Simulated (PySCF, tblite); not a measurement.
Molecule: C₃H₅NO₂Si, SMILES O[SiH2]c1ccon1.

```xyz
12

O     -2.6375     0.7558     0.3316
Si    -1.6954    -0.5420     0.1090
C      0.0928     0.0341    -0.0080
C      1.2917    -0.7021    -0.2009
C      2.2657     0.2472    -0.1993
O      1.7206     1.4534    -0.0228
N      0.3759     1.3071     0.0942
H     -2.2420     1.6238     0.3848
H     -2.0646    -1.1903    -1.1483
H     -1.8290    -1.4334     1.2603
H      1.3917    -1.7598    -0.3192
H      3.3314     0.2056    -0.3076
```

GIAO shifts, PBE0/pcSseg-1, PySCF, at a GFN2-xTB geometry (a minimum by its frequencies), against H₂O for ¹⁷O computed at the same level (¹⁷O: a single water molecule, while the usual scale starts at liquid water and gives values some tens of ppm lower). Gas phase, fully decoupled, line heights follow the number of nuclei, widths are arbitrary (no quadrupolar broadening); values of one conformer, averaged over methyl-type rotors and exact or near symmetry; other conformers aren't averaged in.

Question: Which ¹⁷O signals does it give?

Answer: 2 signals.


```tsv
δ (ppm)	nuclei	atoms
428.3	1	O6
−4.3	1	O1
```

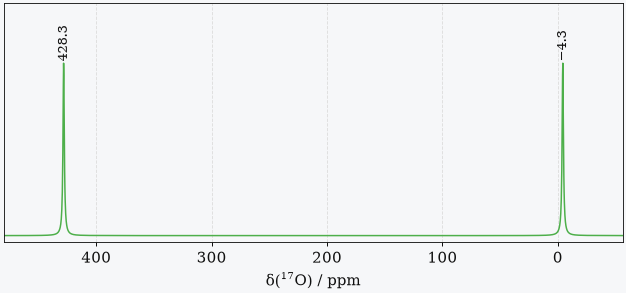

Caveats: the tight-binding geometry is rougher than a DFT one and adds to the error.

Wall times with 12 atoms in the input: PBE0/pcSseg-1 NMR shielding in PySCF, 30 s, on one thread of Arm Neoverse N1. The times give a sense of scale. The hosts were shared, so the times are rough.
